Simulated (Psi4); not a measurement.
**B3LYP/6-31G(d) (spherical functions) run of C3H8O (methoxyethane)**

Aim: the energy change on altering one bond length of C3H8O (methoxyethane) at B3LYP/6-31G* (spherical functions), from 2 runs. Input form: a Python script.

Program for the calculation: Psi4 1.11.

1 further run of the same task is left out (set aside as unsound or not needed).

## 1. The molecule

C3H8O: 12 atoms, total charge 0, spin state singlet. SMILES: `CCOC`. The coordinates come from a PBE0-D4/def2-TZVP relaxation. This is one conformer, not always the lowest.

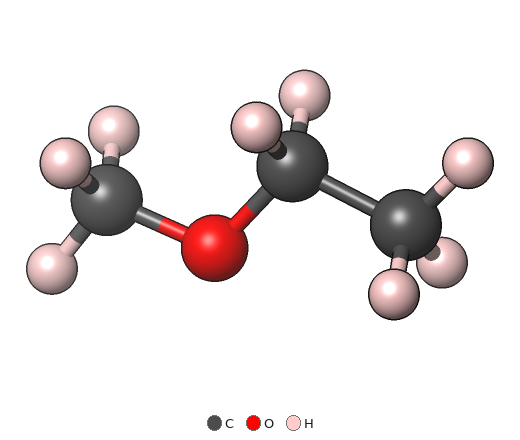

The structure, seen from a chosen angle (carbon dark grey, oxygen red, hydrogen pink).

## 2. The energy at B3LYP/6-31G(d) (spherical functions)

File job.py:

```python
import psi4

psi4.set_memory(1600000000)
psi4.set_num_threads(1)
psi4.set_output_file('c3h8o.out', False)

m = psi4.geometry("""
0 1
C     -2.93361084     0.95298888     1.38668103
C     -0.80162182    -0.58184667     0.28723837
O      1.18372444     1.05238848    -0.37340988
C      3.24522667    -0.23432604    -1.41219233
H     -3.61655786     2.33267793     0.01341706
H     -2.30263128     1.97022846     3.06702550
H     -4.50491811    -0.27552207     1.91693818
H     -1.44450665    -1.63045570    -1.39272815
H     -0.12925727    -1.99252723     1.66314796
H      4.69067819     1.16123670    -1.86875016
H      4.04042343    -1.61136947    -0.07445521
H      2.71856000    -1.24740821    -3.14847270
units bohr
symmetry c1
""")

options = {'basis': '6-31G*', 'reference': 'rks', 'puream': True, 'e_convergence': 1e-09, 'd_convergence': 1e-08, 'scf_type': 'pk', 'dft_radial_points': 99, 'dft_spherical_points': 590}
psi4.set_options(options)

e = psi4.energy("b3lyp", molecule=m)
print(f'total energy {e:.8f} hartree = {e * 27.211386:.5f} eV')
```

Launch:

```console
$ python job.py
```

c3h8o.out, cut to the lines that bear on the results:

```text
[...]
  Running in c1 symmetry.
[...]
  Nuclear repulsion =  134.219735086248534
[...]
  Multiplicity = 1
[...]
  Nalpha       = 17
  Nbeta        = 17
[...]
    Number of basis functions: 72
[...]
   @RKS iter   1:  -194.04891748306406   -3.22699e-01   1.03462e-02 DIIS/ADIIS
[...]
   @RKS iter  11:  -194.34062827485860   -3.35376e-12   3.87903e-09 DIIS
[...]
    Orbital Energies [Eh]
    ---------------------
    Doubly Occupied:
       1A    -19.135787     2A    -10.218923     3A    -10.213759
       4A    -10.163674     5A     -1.032082     6A     -0.760358
       7A     -0.671366     8A     -0.602532     9A     -0.485765
      10A     -0.479644    11A     -0.450631    12A     -0.417997
      13A     -0.381890    14A     -0.360563    15A     -0.351068
      16A     -0.312435    17A     -0.249501
[...]
  @RKS Final Energy:  -194.34062827485860
   => Energetics <=
    Nuclear Repulsion Energy =            134.2197350862485337
    One-Electron Energy =                -528.3142359368292773
    Two-Electron Energy =                 222.3391774701356951
    DFT Exchange-Correlation Energy =     -22.5853048944135573
    Empirical Dispersion Energy =           0.0000000000000000
    VV10 Nonlocal Energy =                  0.0000000000000000
    Total Energy =                       -194.3406282748586023
[...]
 Multipole Moments:
 ------------------------------------------------------------------------------------
     Multipole            Electronic (a.u.)      Nuclear  (a.u.)        Total (a.u.)
 ------------------------------------------------------------------------------------
 L = 1.  Multiply by 2.5417464519 to convert [e a0] to [Debye]
 Dipole X            :          1.0922620           -1.0955661           -0.0033041
 Dipole Y            :          1.3385172           -1.7742759           -0.4357587
 Dipole Z            :         -0.3120356            0.2619444           -0.0500911
 Magnitude           :                                                    0.4386407
[...]
```

Standard output:

```text
total energy -194.34062827 hartree = -5288.27785 eV
```

It took 14 s on 1 thread of Intel Xeon 6975P-C (Granite Rapids), shared host; peak memory 0.9 GiB.

## 3. The distorted shape: energy and gradient at B3LYP/6-31G(d) (spherical functions)

File c3h8o.py:

```python
import psi4

psi4.set_memory('1600 MB')
psi4.set_num_threads(1)
psi4.set_output_file('output.dat', False)

mol = psi4.geometry("""
0 1
C     -1.217952     1.147635     1.836385
C     -0.089752     0.335435     1.254585
O      0.960848     1.200235     0.904985
C      2.051748     0.519335     0.355285
H     -1.579352     1.877735     1.109685
H     -0.884052     1.685935     2.725585
H     -2.049452     0.497535     2.116985
H     -0.429952    -0.219465     0.365585
H      0.266048    -0.411065     1.982685
H      2.816648     1.257835     0.113685
H      2.472548    -0.209365     1.063185
H      1.438600    -0.660100    -1.666100
units angstrom
symmetry c1
""")

psi4.set_options(dict(puream=True, e_convergence=1e-09, d_convergence=1e-08, scf_type='pk', dft_radial_points=99, dft_spherical_points=590))

result, w = psi4.gradient('b3lyp/6-31G*', return_wfn=True)
psi4.oeprop(w, 'QUADRUPOLE', 'DIPOLE', 'WIBERG_LOWDIN_INDICES')
print('gradient / Eh bohr^-1')
print(result.np.round(6))
print(f'energy = {w.energy():.10f} Eh')
```

Launch:

```console
$ python c3h8o.py
```

output.dat, cut to the lines that bear on the results:

```text
[...]
  Running in c1 symmetry.
[...]
  Nuclear repulsion =  131.155585552755639
[...]
  Multiplicity = 1
[...]
  Nalpha       = 17
  Nbeta        = 17
[...]
    Number of basis functions: 72
[...]
   @RKS iter   1:  -193.74404351732818   -2.70630e-01   1.14217e-02 DIIS/ADIIS
[...]
   @RKS iter  13:  -194.18217324475569   -1.39266e-12   2.67751e-09 DIIS
[...]
    Orbital Energies [Eh]
    ---------------------
    Doubly Occupied:
       1A    -19.195675     2A    -10.277190     3A    -10.237090
       4A    -10.176902     5A     -1.073580     6A     -0.778693
       7A     -0.679390     8A     -0.614706     9A     -0.511000
      10A     -0.490472    11A     -0.472277    12A     -0.407847
      13A     -0.394382    14A     -0.376468    15A     -0.351666
      16A     -0.315138    17A     -0.224215
[...]
  @RKS Final Energy:  -194.18217324475569
   => Energetics <=
    Nuclear Repulsion Energy =            131.1555855527556389
    One-Electron Energy =                -521.4081229500326344
    Two-Electron Energy =                 218.4851467303080028
    DFT Exchange-Correlation Energy =     -22.4147825777866672
    Empirical Dispersion Energy =           0.0000000000000000
    VV10 Nonlocal Energy =                  0.0000000000000000
    Total Energy =                       -194.1821732447556883
[...]
  -Total Gradient:
     Atom            X                  Y                   Z
    ------   -----------------  -----------------  -----------------
       1        0.002516147836    -0.004192297224    -0.002724138711
       2        0.014090702866     0.014032538501    -0.007044995858
       3       -0.034625880188     0.019401900155     0.034003508518
       4        0.017883531922    -0.020230557659    -0.013391516970
       5        0.001061960056    -0.001453041400     0.001282393878
       6        0.000327593692    -0.001529922211    -0.002306071857
       7        0.001298594006     0.001316775688    -0.000415045475
       8       -0.003763911810    -0.001619931552     0.001458192973
       9       -0.000861859426     0.000359030925     0.000137787254
      10        0.004152383480     0.001694165138     0.014642012814
      11        0.008936749452     0.013571564667     0.013158401227
      12       -0.011014567740    -0.021348330769    -0.038806287089
[...]
```

The script printed:

```text
gradient / Eh bohr^-1
[[ 0.002516 -0.004192 -0.002724]
 [ 0.014091  0.014033 -0.007045]
 [-0.034626  0.019402  0.034004]
 [ 0.017884 -0.020231 -0.013392]
 [ 0.001062 -0.001453  0.001282]
 [ 0.000328 -0.00153  -0.002306]
 [ 0.001299  0.001317 -0.000415]
 [-0.003764 -0.00162   0.001458]
 [-0.000862  0.000359  0.000138]
 [ 0.004152  0.001694  0.014642]
 [ 0.008937  0.013572  0.013158]
 [-0.011015 -0.021348 -0.038806]]
energy = -194.1821732448 Eh
```

It took 20 s on 1 thread of Intel Xeon 6975P-C (Granite Rapids), shared host; peak memory 0.89 GiB.

## 4. Results

At B3LYP/6-31G* (spherical functions):

| quantity | value |
| --- | --- |
| first shape: total energy | -194.34063 Eh |
| first shape: dipole moment | 1.11 D |
| first shape: HOMO energy | -6.79 eV |
| first shape: LUMO energy | 2.57 eV |
| first shape: HOMO–LUMO gap | 9.36 eV |
| distorted shape: total energy | -194.18217 Eh |
| distorted shape: dipole moment | 2.28 D |
| distorted shape: HOMO energy | -6.10 eV |
| distorted shape: LUMO energy | -2.48 eV |
| distorted shape: HOMO–LUMO gap | 3.62 eV |
| distorted shape: largest force on an atom | 2.688 eV/Å |
| energy change with the C4–H12 bond stretched from 1.100 to 2.419 Å | 4.312 eV |

**Reading.** One bond (distorted shape) is far stretched, which a spin-restricted single reference describes badly; a broken-symmetry solution may lie lower. With the C4–H12 bond stretched from 1.100 to 2.419 Å the energy rises by 4.31 eV (416 kJ/mol). The first shape isn't relaxed at this level, so the change isn't measured from a minimum. A restricted reference can't describe the breaking bond well at this length.
